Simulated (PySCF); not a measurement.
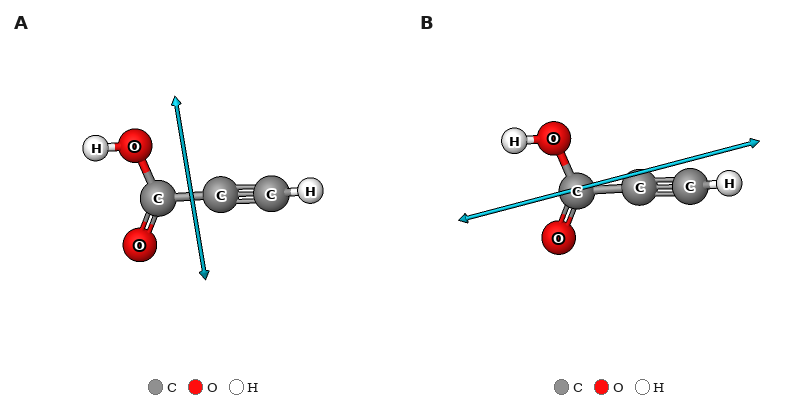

The double arrows show the directions of two transition dipoles from the ground state (lengths mean nothing). Geometry: a frame of a GFN2-xTB molecular-dynamics simulation, not a minimum. Method: TDDFT PBE0/def2-SVPD, vertical, gas phase, core orbitals frozen in the response (PySCF 2.14.0).

### One belongs to singlet state 3 and one to singlet state 4. Which is which?

A: state 4, 7.07 eV (175 nm), oscillator strength 0.027, mainly HOMO−3 → LUMO (weight 0.69).
B: state 3, 5.93 eV (209 nm), oscillator strength 0.11, mainly HOMO−1 → LUMO (weight 0.80).

The TDDFT PBE0/def2-SVPD run behind this (7 atoms in its input) took 5.4 s on one thread of Arm Neoverse V1, with a peak memory of 0.51 GiB. The host was shared with other jobs, which can slow a run.
